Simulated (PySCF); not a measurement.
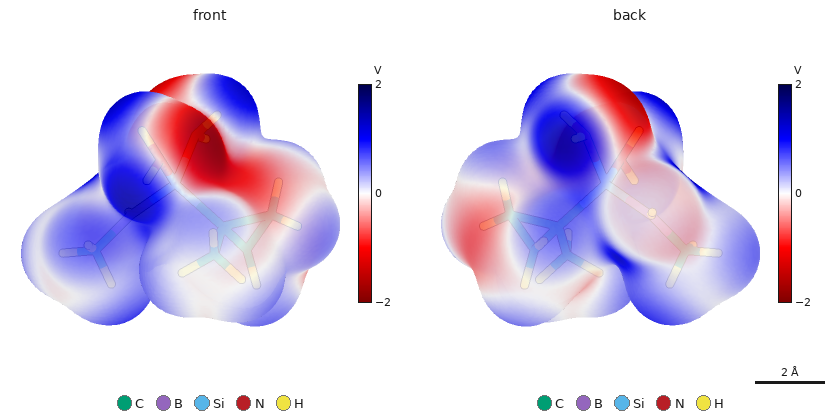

Figure. C₅H₁₅BN₂Si (SMILES CB[Si](N)(N)C1(C)CC1). The electrostatic potential painted on the density surface at 0.002 e/bohr³, seen from the front and from behind; red is negative and blue positive.

Geometry: GFN2-xTB.

Theory: PySCF 2.14.0, PBE0/pcSseg-1, SCF density, gas phase, non-relativistic.

```xyz
24

C     2.7042    1.1829    0.2169
B     2.0407    0.1413   -0.7531
Si    0.4644   -0.8984   -0.1998
N     0.3843   -1.6415    1.3781
N     0.2865   -2.3108   -1.1996
C    -1.0660    0.2602   -0.2146
C    -1.3254    1.0502    1.0488
C    -2.2719   -0.1402   -1.0164
C    -1.3803    0.9522   -1.5132
H     3.7704    1.3298    0.0521
H     2.2358    2.1466   -0.0016
H     2.5453    0.9969    1.2773
H     2.4790    0.0900   -1.8416
H     0.9545   -2.4611    1.5132
H     0.4792   -1.0384    2.1785
H     0.3219   -2.1903   -2.1978
H    -0.4493   -2.9580   -0.9634
H    -1.5543    0.3764    1.8719
H    -0.4471    1.6348    1.3202
H    -2.1649    1.7333    0.9232
H    -3.2497    0.1310   -0.6439
H    -2.2597   -1.0865   -1.5363
H    -1.7531    1.9671   -1.4847
H    -0.7562    0.7522   -2.3731
```

Q: Where is the surface potential most negative and most positive?

A: The most negative region (about −1.7 V) lies over N4, the most positive (about +1.4 V) over B2, H15 and H16. N4 is a likely acceptor of a hydrogen bond.

Q: What dipole moment does the calculation give?

A: Its dipole moment is 0.70 D.

Cost: the PBE0/pcSseg-1 NMR shielding run behind this (24 atoms in its input) needed 2 min on one thread of Intel Xeon Platinum 8259CL, with a peak memory of 1.1 GiB. The host was shared with other jobs, which can slow a run.
